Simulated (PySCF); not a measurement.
## NMR shielding calculation, with input and output: C6H6

The run: NMR shielding calculation of C6H6 (fulvene), SMILES C=C1C=CC=C1. Method and program: GIAO B97-2/pcSseg-1 NMR shielding, non-relativistic, gas phase (PySCF 2.14.0).

The geometry comes from this level: GFN2-xTB. It belongs to a series of runs on one base structure; here: B97-2/pcSseg-1; level_shift 0.3. Figures and captions count atoms from 1; the log counts them from 0 in places.

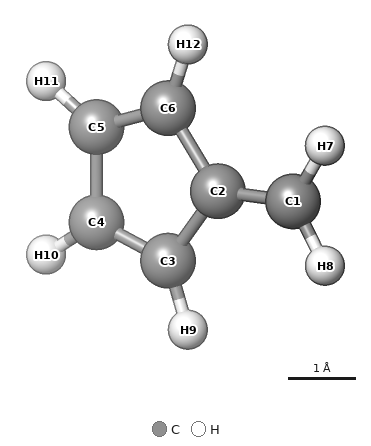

**Figure 1.** The input geometry (ball-and-stick view, seen at a tilt; atoms are numbered from 1 in the order of the input).

## Input
```
{"job": {"kind": "nmr", "xc": "B97-2", "basis": "pcSseg-1", "pop": false, "scf": {"level_shift": 0.3}}, "charge": 0, "multiplicity": 1}
C      1.890388     0.547789    -0.407597
C      0.635240     0.183620    -0.138718
C      0.196047    -1.022942     0.563029
C     -1.145366    -1.006428     0.623331
C     -1.635310     0.200559    -0.030261
C     -0.588140     0.908412    -0.483647
H      2.113307     1.462163    -0.932913
H      2.730934    -0.057943    -0.110440
H      0.866929    -1.768081     0.947256
H     -1.785823    -1.744443     1.072010
H     -2.676966     0.452691    -0.117639
H     -0.600042     1.843917    -1.010439
```

The first line tells a small driver script what to run in PySCF; the rest is the geometry in Å.

Launched with:
```bash
OMP_NUM_THREADS=1 python <driver script> task.json out
```

## Output
```
final grid: 99480 points
cycle   1  E = -232.0523098898  dE =  9.502e-01  |g| = 2.685e-01  |ddm| = 3.270e+00
cycle   2  E = -232.0742234228  dE = -2.191e-02  |g| = 1.266e-01  |ddm| = 3.935e-01
cycle   3  E = -232.0784071781  dE = -4.184e-03  |g| = 3.121e-02  |ddm| = 1.298e-01
cycle   4  E = -232.0787107012  dE = -3.035e-04  |g| = 1.043e-02  |ddm| = 4.555e-02
cycle   5  E = -232.0787523158  dE = -4.161e-05  |g| = 2.711e-03  |ddm| = 1.659e-02
cycle   6  E = -232.0787572228  dE = -4.907e-06  |g| = 1.081e-03  |ddm| = 6.256e-03
cycle   7  E = -232.0787581112  dE = -8.884e-07  |g| = 5.080e-04  |ddm| = 2.445e-03
cycle   8  E = -232.0787583114  dE = -2.002e-07  |g| = 2.135e-04  |ddm| = 1.199e-03
cycle   9  E = -232.0787583618  dE = -5.033e-08  |g| = 1.040e-04  |ddm| = 6.248e-04
cycle  10  E = -232.0787583763  dE = -1.451e-08  |g| = 5.873e-05  |ddm| = 2.627e-04
cycle  11  E = -232.0787583805  dE = -4.273e-09  |g| = 3.920e-05  |ddm| = 1.441e-04
cycle  12  E = -232.0787583819  dE = -1.407e-09  |g| = 2.088e-05  |ddm| = 8.071e-05
cycle  13  E = -232.0787583824  dE = -4.156e-10  |g| = 1.336e-05  |ddm| = 3.876e-05
level shift removed, Fock matrix diagonalised once more
converged SCF energy = -232.0787583824

GIAO shielding tensors (ppm)
atom      isotropic    diamagn.    paramagn.     s11        s22        s33       span
  0 C       56.522     251.461    -194.939    -35.333     43.854    161.044    196.377
  1 C       29.670     258.854    -229.184    -71.638     20.232    140.417    212.055
  2 C       58.849     249.987    -191.139    -40.859     71.171    146.234    187.093
  3 C       48.488     252.906    -204.419    -52.683     52.657    145.489    198.173
  4 C       48.465     252.922    -204.457    -52.793     52.716    145.472    198.265
  5 C       58.803     249.999    -191.196    -40.976     71.175    146.210    187.186
  6 H       25.695      29.934      -4.239     23.598     24.381     29.107      5.509
  7 H       25.695      29.935      -4.240     23.598     24.382     29.104      5.506
  8 H       25.555      32.277      -6.722     24.605     24.729     27.330      2.725
  9 H       25.177      31.105      -5.928     23.957     24.301     27.273      3.316
 10 H       25.175      31.106      -5.931     23.948     24.301     27.277      3.329
 11 H       25.555      32.281      -6.726     24.607     24.723     27.334      2.726
```

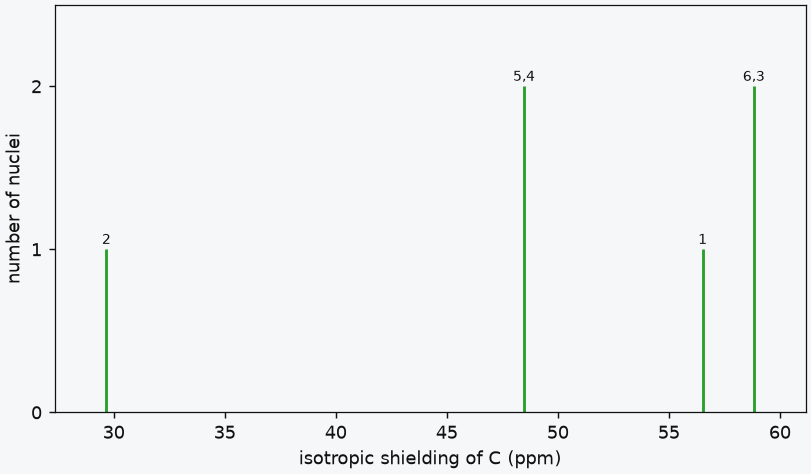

**Figure 2.** Isotropic shieldings of the carbon nuclei in this fixed geometry, labelled by atom number; shielding grows to the right, so chemical shift grows to the left. The least shielded is C2 (29.7 ppm), the most shielded C3 (58.8 ppm).

## Summary

| quantity | value |
| --- | --- |
| outcome | converged |
| total energy | −232.078758 hartree |
| HOMO | −6.14 eV |
| LUMO | −1.96 eV |
| dipole moment | 0.68 D |
| isotropic shielding, C | 29.7 to 58.8 ppm |
| isotropic shielding, H | 25.2 to 25.7 ppm |
| hardware | 1 CPU thread, shared host |
| wall time | 10 s |
| peak memory | 0.68 GiB |

## Notes

Settings chosen away from the usual ones: B97-2/pcSseg-1; level_shift 0.3.

Hardware: one thread of Arm Neoverse V2. The machine was shared with other jobs.
